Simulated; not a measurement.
```xyz
6
charge 1, multiplicity 1
K    -0.3253   -0.0270   -3.2333
O     0.6092   -0.1956    2.0757
C    -0.2137    0.1839    1.1357
O    -0.0424    0.0193   -0.0536
H     1.3860   -0.6325    1.6911
H    -1.0943    0.6785    1.5610
```

Geometry: a pair of rigid molecules at a changed separation.

Describe the molecule in this file.

The species is CH₂KO₂⁺. All atoms lie on one plane. Coordination, clear cases only: 1 O bent; 1 C trigonal planar.

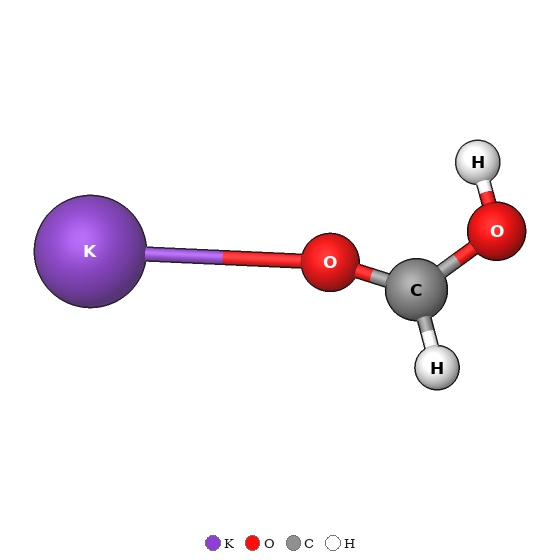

Source: calculation with the program.

Time and hardware: the r2SCAN-D4/def2-TZVPPD run behind this (6 atoms in its input) needed 3.8 s of wall time on 2 threads (processor not recorded). The program was a development build.
